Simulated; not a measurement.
A series of calculations on HfNH₆O₃F

**1. Relaxation**

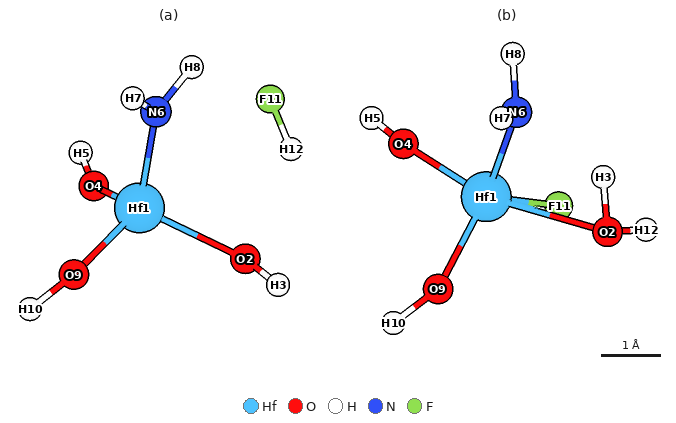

The structure of HfNH6O3F before (left) and after (right) a relaxation, at one scale.

A ball-and-stick model, seen from a free direction.

The run was meant to prepare an end point of a later path (reaction) calculation, from a guessed geometry; whether the relaxed structure still is that end point isn't judged here.

Computed with an electronic-structure code, RKS PBE-D4/def2-SVP.

Input
```yaml
crystal:
  periodic: [false, false, false]
  atoms:
    - { symbol: Hf, position_ang: [-0.160982, -0.238918, 0.111062] }
    - { symbol: O, position_ang: [-0.013722, -0.028417, 2.141508] }
    - { symbol: H, position_ang: [-0.741066, 0.014431, 2.783859] }
    - { symbol: O, position_ang: [1.619667, -0.642077, -0.567196] }
    - { symbol: H, position_ang: [2.462742, -0.415451, -0.983753] }
    - { symbol: "N", position_ang: [-0.97933, 1.470986, -0.650787] }
    - { symbol: H, position_ang: [-1.832338, 1.595215, -1.205566] }
    - { symbol: H, position_ang: [-0.533238, 2.386135, -0.508933] }
    - { symbol: O, position_ang: [-1.455752, -1.614267, -0.3416] }
    - { symbol: H, position_ang: [-1.678107, -2.495292, -0.672632] }
    - { symbol: F, position_ang: [1.41557, 2.318965, 1.137666] }
    - { symbol: H, position_ang: [1.149956, 1.817091, 1.881372] }
basis:
  gaussian: { orbitals: def2-SVP }
hamiltonian:
  xc: pbe
  dispersion: d4
relax:
  f_tol: 0.03
  max_steps: 50
output:
  orbitals: {}
```

Command:
```bash
dft run input.yaml --threads 4 --pin off --max-ram 5120MiB --backend cpu --events-out ev --progress --plain --runs-dir out
```

**What changed between the two?**

Over 42 accepted moves (48 points after the start) the energy falls by 1.015 eV. The largest force component goes from 0.77 to 0.0081 eV/Å. The line search rejected the trial steps at points 13, 15, 24, 30, 42, 47 of the run, counted from 0. The forces were under the threshold at step 43 (counted from 0), but the run went on from there. The atom that moves furthest after the best rigid fit is F11 (2.15 Å). Largest moves by element: F 2.15 Å, H 1.96 Å, O 1.08 Å, Hf 0.52 Å, N 0.42 Å. Among the contacts that change: F11–H12 0.936 → 2.389 Å, O2–H12 2.197 → 0.977 Å, Hf1–F11 3.175 → 1.965 Å, Hf1–O2 2.047 → 2.398 Å. New bonds form, among them: Hf1–F11 (3.18 → 1.96 Å), O2–H12 (2.20 → 0.98 Å). Bonds break, among them: F11–H12 (0.94 → 2.39 Å). Among the angles between lasting bonds that change: O2–Hf1–O4 107.5° → 164.8°, Hf1–O2–H3 127.4° → 81.4°, O2–Hf1–N6 108.2° → 70.6°.

**2. Relaxation**

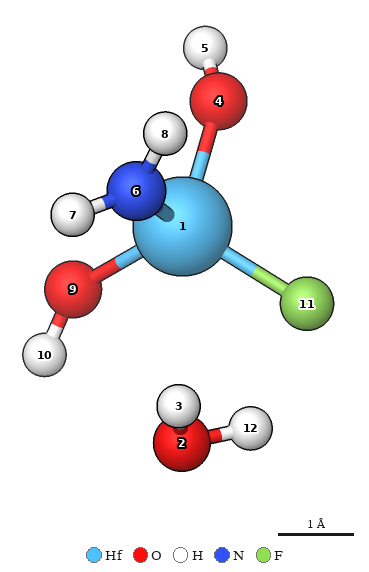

HfNH$_{6}$O$_{3}$F, before the relaxation. Style: ball-and-stick. Shown from a free direction.

The run was meant to prepare an end point of a later path (reaction) calculation, from a guessed geometry; whether the relaxed structure still is that end point isn't judged here.

Computed with RKS PBE-D4/def2-SVP.

Input
```yaml
crystal:
  periodic: [false, false, false]
  atoms:
    - { symbol: Hf, position_ang: [0.534652, 0.074717, -0.201333] }
    - { symbol: O, position_ang: [-0.933932, 0.356486, 2.698898] }
    - { symbol: H, position_ang: [-1.303394, 1.19863, 2.364794] }
    - { symbol: O, position_ang: [1.763717, 0.145399, -1.699997] }
    - { symbol: H, position_ang: [2.117402, -0.222876, -2.521528] }
    - { symbol: "N", position_ang: [-0.867894, 1.529003, -0.562358] }
    - { symbol: H, position_ang: [-1.885356, 1.421791, -0.509453] }
    - { symbol: H, position_ang: [-0.666254, 2.414019, -1.041165] }
    - { symbol: O, position_ang: [-0.345678, -1.664577, -0.117158] }
    - { symbol: H, position_ang: [-0.781251, -2.253667, 0.52447] }
    - { symbol: F, position_ang: [1.594279, 0.589572, 1.381154] }
    - { symbol: H, position_ang: [0.027109, 0.579904, 2.808676] }
basis:
  gaussian: { orbitals: def2-SVP }
hamiltonian:
  xc: pbe
  dispersion: d4
relax:
  f_tol: 0.03
  max_steps: 50
```

Run as
```bash
dft run input.yaml --threads 4 --pin off --max-ram 5120MiB --backend cpu --events-out ev --progress --plain --runs-dir out
```

### What does the optimiser find from here?

The largest move after the best rigid fit is that of H3, 0.82 Å. Largest moves by element: H 0.82 Å, O 0.61 Å, N 0.35 Å, Hf 0.26 Å, F 0.25 Å. Near-neighbour distances that change, for instance: Hf1–H3 3.351 → 2.458 Å, Hf1–O2 3.263 → 2.432 Å, Hf1–H12 3.094 → 2.853 Å, Hf1–N6 2.052 → 2.119 Å. New bonds form, among them: Hf1–O2 (3.26 → 2.43 Å). Bond angles that change, for instance: Hf1–O4–H5 150.9° → 177.9°, O9–Hf1–F11 116.1° → 123.8°, Hf1–O9–H10 140.3° → 132.9°. The energy falls by 0.336 eV in 19 accepted moves (22 points after the start). Largest force component: 0.59 eV/Å at the start, 0.026 eV/Å at the end. The line search rejected the trial steps at points 16, 18, 21 of the run, counted from 0.

Step by step:

```
step  E − E(0), eV  largest force component, eV/Å      note
   0        0.0000                         0.5891          
   1       -0.0605                         1.0632          
   2       -0.1667                         1.1450          
   3       -0.2642                         0.4875          
   4       -0.2758                         0.3124          
   5       -0.2851                         0.6012          
   6       -0.2984                         0.3176          
   7       -0.3105                         0.2736          
   8       -0.3178                         0.1499          
   9       -0.3220                         0.0874          
  10       -0.3248                         0.1128          
  11       -0.3263                         0.1187          
  12       -0.3278                         0.1030          
  13       -0.3289                         0.1049          
  14       -0.3294                         0.1546          
  15       -0.3312                         0.2558          
  16       -0.3284                         0.4324  rejected
  17       -0.3347                         0.0412          
  18       -0.3338                         0.2861  rejected
  19       -0.3353                         0.0303          
  20       -0.3355                         0.0746          
  21       -0.3354                         0.0794  rejected
  22       -0.3357                         0.0257
```

Final geometry:

```xyz
12

Hf    0.4772    0.0143    0.0417
O    -0.7572    0.3323    2.1131
H    -1.1012    1.1138    1.5717
O     1.5092    0.0301   -1.5968
H     2.0463    0.0175   -2.3973
N    -0.9446    1.5617   -0.2266
H    -1.8697    1.3834   -0.6390
H    -0.6482    2.4855   -0.5673
O    -0.3888   -1.7459    0.0239
H    -0.7944   -2.2903    0.7174
F     1.8419    0.5449    1.3426
H    -0.1171    0.7211    2.7416
```

The end point in the same view:

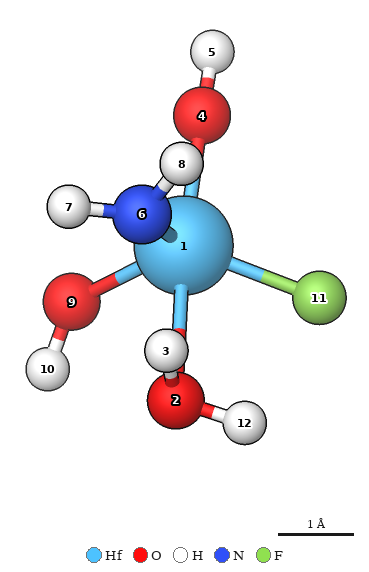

**3. Path**

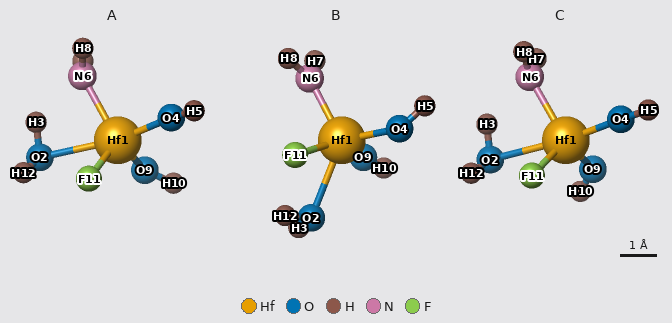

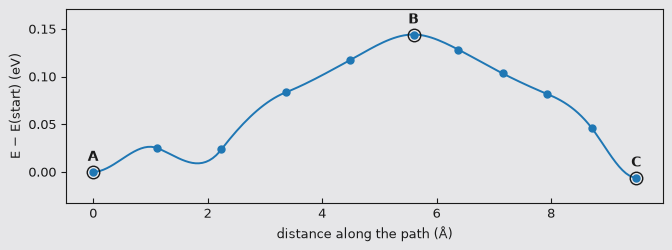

A search for the minimum-energy path of HfNH6O3F by the nudged elastic band. Images are numbered from 0 (start) to 10 (end). Frames A to C are images 0, 5, 10. Style: ball-and-stick. Shown at a tilt.

Method: RKS PBE-D4/def2-SVP. Set-up: 9 movable images; climbing image; force threshold 0.05 eV/Å; iteration limit 60; starting path through a guess of the saddle point.

What happens along the path, and what is the barrier?

No bond forms or breaks between the ends. Among the angles between lasting bonds that change up to the highest image: O2–Hf1–N6 70.6° → 127.4°, O2–Hf1–O4 164.8° → 120.4°. Forward barrier 0.144 eV, backward barrier 0.150 eV, with image 5 at the top; the reaction energy is −0.006 eV. The band converged in 38 iterations. The largest component of the band force went from 62 to 0.05 eV/Å. The climbing image converged on the top of the path. Its vibrational analysis gives 2 imaginary modes over 30i cm⁻¹, so it isn't confirmed as a transition state.

Cost: 11 min on 4 threads of Arm Neoverse V2, with other jobs on the host, peak memory 0.2 GiB.
